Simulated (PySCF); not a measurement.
## Run report: SiS, frequency calculation

The run: frequency calculation of SiS. Method and program: PBE0/pcSseg-2 displacements along normal modes, gas phase (PySCF 2.14.0).

The input sets isotopic masses.

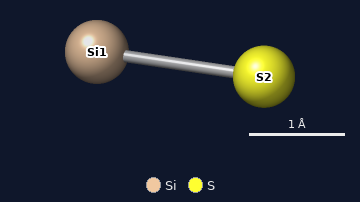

Fig. 1: The structure (ball-and-stick view, seen at a tilt; atoms are numbered from 1 in the order of the input).

### Input
```
{"job": {"xc": "PBE0", "basis": "pcSseg-2", "grid": 2, "temperatures": [298.15, 400], "kind": "vib", "mass_numbers": [28, 34]}, "charge": 0, "multiplicity": 1}
Si     0.969086    -0.014045    -0.008391
S     -0.958058     0.019118    -0.048204
```

The first line tells a small driver script what to run in PySCF; the rest is the geometry in Å.

Hardware: 1 CPU thread, shared host.

Command:
```bash
OMP_NUM_THREADS=1 python <driver script> task.json out
```

### What the program printed
```
mode    cm-1    km/mol   phi_rrr   E(+)/cm-1  E(-)/cm-1
  1    756.56    52.96     184.7     143.07     129.78
```

### Key numbers

```json
{"quantity": "outcome", "value": "converged"}
{"quantity": "wavenumbers, lowest and highest", "value": "757 cm⁻¹"}
{"quantity": "wall time", "value": "3.2 s"}
{"quantity": "peak memory", "value": "0.43 GiB"}
```

Hardware: one thread of AMD EPYC 7B13. The machine was shared with other jobs.
